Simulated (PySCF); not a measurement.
**C$_{2}$H$_{13}$B$_{2}$NSi$_{2}$ (SMILES BN([SiH2][SiH3])B(C)C): density, localisation and related maps**

Input

```
{"job": {"kind": "nmr", "xc": "CAM-B3LYP", "basis": "pcSseg-1", "solvent": "chloroform", "pop": false}, "charge": 0, "multiplicity": 1}
B     -0.401026    -2.374486     0.446068
N      0.044511    -1.089284     0.117361
Si     1.743208    -0.654919     0.008481
Si     2.088046     1.572853     0.507551
B     -0.944987    -0.073906    -0.207121
C     -1.420783     0.951508     0.897589
C     -1.527050    -0.006843    -1.675836
H     -1.552551    -2.608431     0.439960
H      0.378930    -3.199662     0.736748
H      2.164068    -0.983802    -1.371987
H      2.451598    -1.579583     0.904123
H      1.848854     1.954484     1.904822
H      1.291550     2.507468    -0.298329
H      3.488633     1.922757     0.243572
H     -0.790849     0.965983     1.784174
H     -2.424883     0.678428     1.223806
H     -1.494264     1.967316     0.513637
H     -2.470832     0.528259    -1.748699
H     -1.658353    -0.995178    -2.111640
H     -0.813819     0.517038    -2.314279
```

Run with:

```sh
OMP_NUM_THREADS=1 python ens_run.py task.json out
```

Geometry: GFN2-xTB; a saddle point, not a minimum.

Level of theory: PySCF 2.14.0, CAM-B3LYP/pcSseg-1, SCF density, in a chloroform solvent model, non-relativistic.

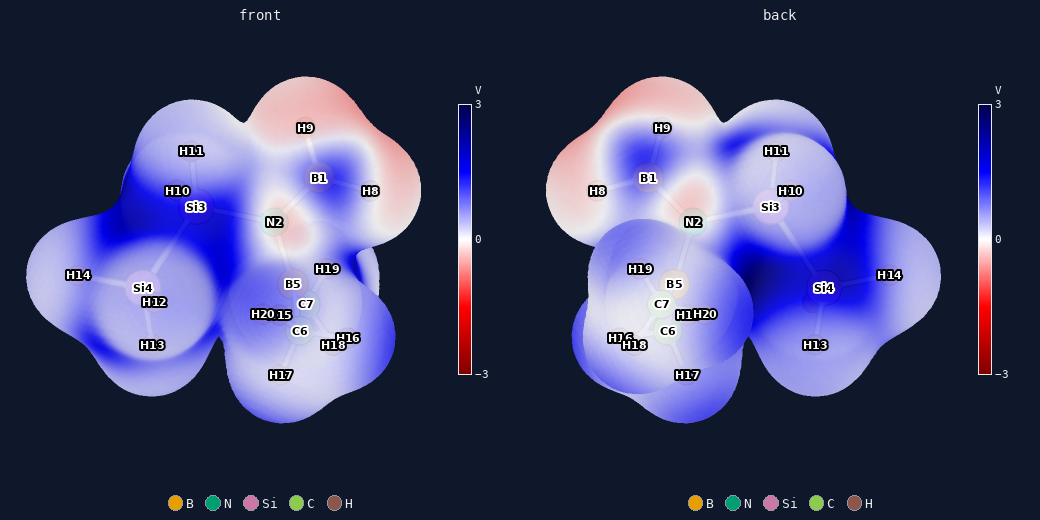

Figure 1. The electrostatic potential painted on the density surface at 0.004 e/bohr³, seen from the front and from behind; red is negative and blue positive.

> Which sites attract a positive test charge, and which a negative one?

A positive charge is drawn to the negative regions and a negative charge to the positive ones. The most negative region (about −0.5 V) lies over H9, the most positive (about +2.7 V) over Si3 and B5.

> What dipole moment does the calculation give?

Its dipole moment is 1.49 D.

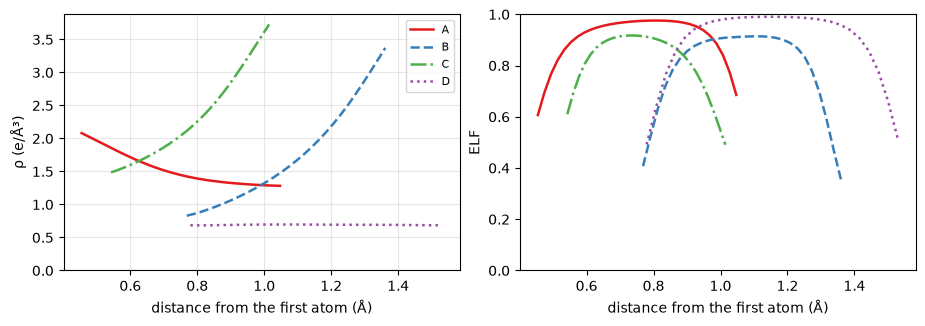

Figure 2. Total electron density and electron localisation function along straight lines between neighbouring atoms. The curves leave out the atomic cores.

> Which curve belongs to which contact (B–N, C–B, Si–N and Si–Si)? The first atom named is at distance zero.

Curve A: C–B (1.58 Å): ρ at the midpoint is about 1.4 e/Å³; the ELF peaks at about 1 between the atoms, as expected for localised, covalent bonding. Curve B: Si–N (1.76 Å): ρ is about 1 e/Å³ halfway; the ELF peaks at about 0.90 between the atoms (a polar covalent bond). Curve C: B–N (1.40 Å): ρ at the midpoint is about 1.9 e/Å³; the ELF peaks at about 0.90 between the atoms (a polar covalent bond). Curve D: Si–Si (2.31 Å): ρ is about 0.7 e/Å³ halfway; the ELF peaks at about 1 between the atoms: localised, covalent bonding.

The CAM-B3LYP/pcSseg-1 NMR shielding run behind this (20 atoms in its input) took 53 s on one thread of Intel Xeon Platinum 8488C, with a peak memory of 1.1 GiB. The host was shared with other jobs, which can slow a run.
